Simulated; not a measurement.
# Pt(111): dipole of the cell against applied field, fitted and tested on a withheld row

System: Pt(111), 5 Pt in the cell. Cell as run: a = 2.772, b = 2.772, c = 27.053 Å, angles 90.0, 90.0, 60.0°, 5 atoms. From the study “How Pt(111) screens a field”.

Method: plane-wave DFT, LDA, built-in PAW; screening of a field by a metal slab. The program's warnings: xc potential rough in thin density. The atoms are held at bulk positions with the tabulated experimental lattice constant.

The table, with one value held back:

```tsv
applied field (V/Å)	dipole of the cell (e·Å)
-0.2	-0.0892
-0.1	-0.0446
-0.05	-0.0223
0	0.0000
0.05	?
0.1	0.0446
0.2	0.0892
0.4	0.1784
```

What dipole of the cell should the row at applied field = 0.05 V/Å hold? Fit a suitable law to the other rows.

**Law.** In a weak field the induced dipole is proportional to the field, so the points should lie on a straight line whose intercept is the permanent dipole. In symbols, p = c0 + c1 F, with dipole of the cell in e·Å.

**Fit.** Least squares on 7 rows: the means are 0.05 for F and 0.0223 for the value; the sums about the means are Sxx = 0.245 and Sxy = 0.10927. So c1 = Sxy/Sxx = 0.446 and c0 = 0.0223 − c1 × 0.05 = 0.

```tsv
applied field (V/Å)	computed	fit	computed − fit
-0.2	-0.0892	-0.08920	0.00000
-0.1	-0.0446	-0.04460	0.00000
-0.05	-0.0223	-0.02230	0.00000
0	0.0000	0.00000	0.00000
0.1	0.0446	0.04460	0.00000
0.2	0.0892	0.08920	0.00000
0.4	0.1784	0.17840	0.00000
```

The slope, 0.446 e Å²/V, is the response of the cell; times 14.40 eV Å it is a polarisability volume α of 6.42 Å³. Over the cell's area of 6.654 Å², 4πα/A = 12.1 Å, which in a slab model is d (1 − 1/ε).

**Prediction.** At applied field = 0.05 V/Å the law predicts 0.02230 e·Å. The computed value is 0.0223 e·Å, within one unit of its last digit of the prediction. The row lies between fitted rows, so this is an interpolation. The miss is of the size of the rounding of the printed values.

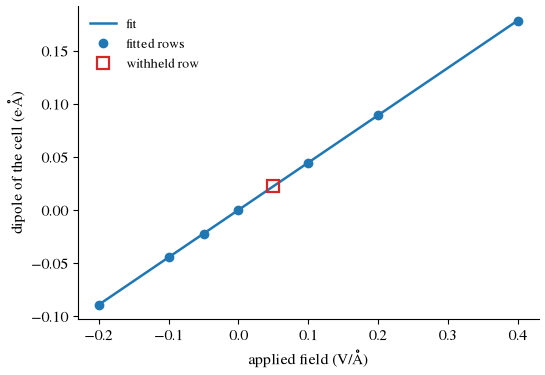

The rows, the fitted law and the withheld row.

Wall times in the study that this comes from, which may hold more runs than are used here (SCF, LDA, Pt, 5 atoms, k-mesh 24×24×1, cutoff 420 eV): 8 runs, 9.2 to 12 s each, on 4 threads of Intel Xeon 6975P-C (Granite Rapids), shared host.

[Logs are printed without paths, hosts, clocks, repeated set-up lines and the standing remarks that a program may print on its own settings, such as how far it seeks lower states.]

[Hosts, paths, dates, database ids (printed as entryN), source tags and the programs' standing remarks are cut or masked in the printed files.]

[Maps of the electrostatic potential energy from the program leave out the sawtooth potential of an applied field or a dipole correction, so their vacuum need not be flat; planar profiles and work functions include it.]
